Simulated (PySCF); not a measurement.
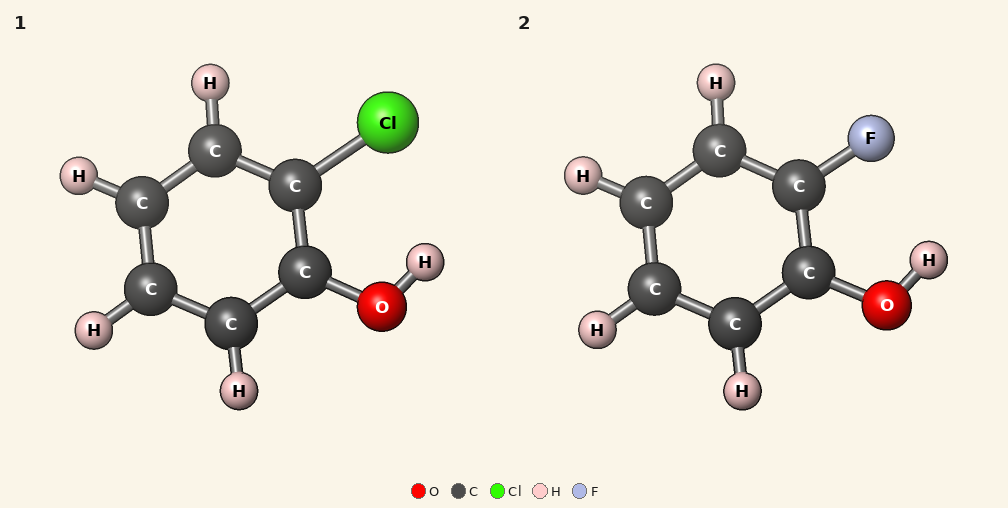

2 molecules with one skeleton, seen from the same side and at one scale. Each species is neutral and a spin singlet. Computed geometries: PBE0-D3(BJ)/def2-SVP optimisations, one conformation each. Properties computed with PySCF 2.14.0.

One atom differs, called X below: Cl in panel 1, F in panel 2. Their formulas are C6H5ClO (`Oc1ccccc1Cl`), C6H5FO (`Oc1ccccc1F`).

In which is the length of X–C larger (PBE0-D3(BJ)/def2-SVP)?

In panel 1 (X = Cl).

In which is the mean static polarisability larger (CAM-B3LYP/def2-SVPD)?

In panel 1 (X = Cl).

Give the values. With PBE0-D3(BJ)/def2-SVP: length of X–C (Å), mean angle C–C–X (°). With CAM-B3LYP/def2-SVPD: dipole moment (D), HOMO energy (Kohn–Sham orbital) (eV), HOMO–LUMO gap (eV), mean static polarisability (bohr³), lowest vertical singlet excitation (eV).

```tsv
quantity	1 (Cl)	2 (F)	2 − 1
length of X–C (Å)	1.742	1.346	−0.396
mean angle C–C–X (°)	119.2	118.8	−0.4
dipole moment (D)	1.05	0.92	−0.13
HOMO energy (Kohn–Sham orbital) (eV)	−8.01	−7.99	+0.02
HOMO–LUMO gap (eV)	8.39	8.59	+0.20
mean static polarisability (bohr³)	86.5	72.5	−14.0
lowest vertical singlet excitation (eV)	5.11	5.24	+0.13
```

Wall time of the runs with 13 atoms in the input: TDDFT CAM-B3LYP/def2-SVPD (2 runs), 61 to 63 s each; PBE0-D3(BJ)/def2-SVP geometry optimisation (2 runs), 55 to 70 s each. They ran on one thread (processor not recorded). The times give a sense of scale, and aren't a controlled comparison.
